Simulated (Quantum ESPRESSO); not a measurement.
# The band structure of PtSeS

A single layer of PtSeS with a hexagonal cell, 2.5 Å from its lowest to its highest nuclei, a = 3.660 Å in the plane. The plot shows bands computed with PBE in Quantum ESPRESSO (a plane-wave cutoff of 1415 eV). Dots are the computed points. Zero is the top of the valence band.

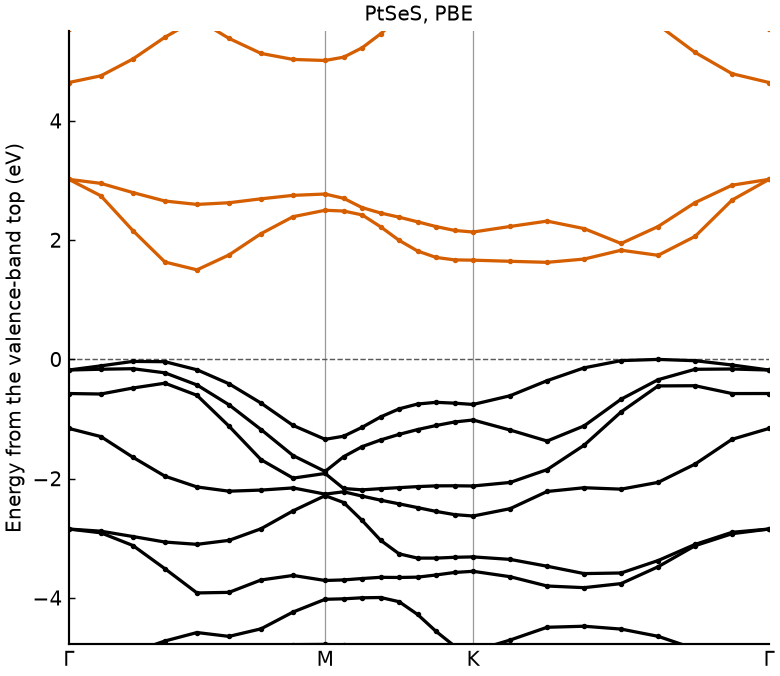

Along this path the valence-band top lies between Γ and K (about 38 % of the way from Γ) and the conduction-band bottom between Γ and M (about 50 % of the way from Γ). That makes an indirect gap of 1.50 eV. Vertical transitions start at 1.67 eV, between Γ and M (about 38 % of the way from Γ). PBE as a rule gives too small a gap, so the measured one is probably larger. Spin–orbit coupling is left out.

```
point  highest filled (eV)  lowest empty (eV)  difference (eV)
    Γ                −0.18               3.02             3.20
    M                −1.34               2.50             3.84
    K                −0.76               1.66             2.42
```

Wall times in the study that this comes from, which may hold more runs than are used here (Quantum ESPRESSO's pw.x, PBE, PtSeS, 3 atoms, cutoff 104 Ry), all on 4 MPI ranks of Arm Neoverse V1, shared host:

| run | k-mesh | wall time |
| --- | --- | --- |
| SCF | 9×9×1 | 45 s |
| bands at fixed density | – | 26 s |

Each time is that of one step. Some steps read the files of earlier runs, which need not all be listed here.

[This study's Quantum ESPRESSO runs used version 7.5.]
